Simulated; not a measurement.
# Infrared spectrum of SrO from first principles

A single layer of SrO with a square cell, 2.5 Å from its lowest to its highest nuclei; a = 3.535 Å in the plane. The modes were computed with PBEsol by linear response (a plane-wave cutoff of 420 eV and 8 × 8 × 1 k-points). Each line is drawn with a width of 6 cm⁻¹, chosen for the plot; the lines are those of transverse modes.

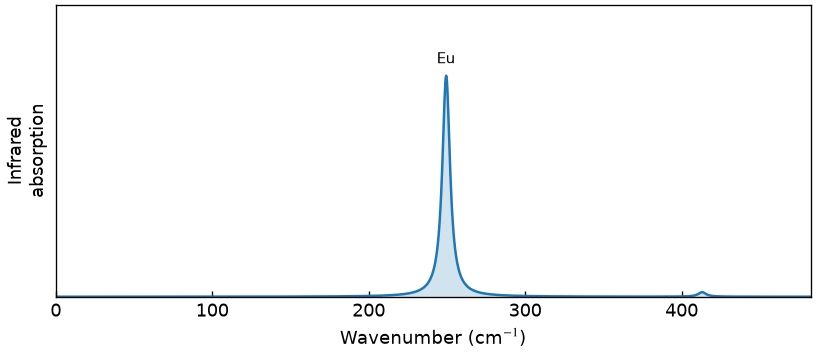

The primitive cell has four atoms, so there are 9 optical modes at the zone centre; they fall on six frequencies. In the infrared spectrum the Eu mode at 249.5 cm⁻¹ stands out. Away from the zone centre this structure has imaginary frequencies with PBEsol, so it isn't stable at this level.

| frequency (cm⁻¹) | modes | symmetry | infrared (strongest = 100) |
| --- | --- | --- | --- |
| 107.8 | 2 | Eg | 0 |
| 176.7 | 1 | A1g | 0 |
| 249.5 | 2 | Eu | 100 |
| 259.0 | 2 | Eg | 0 |
| 309.2 | 1 | A1g | 0 |
| 413.1 | 1 | A2u | 2.1 |

The run (DFPT phonons, PBEsol, SrO, 4 atoms, k-mesh 8×8×1, cutoff 420 eV) took 34 s on 8 threads of Arm Neoverse V1, shared host.
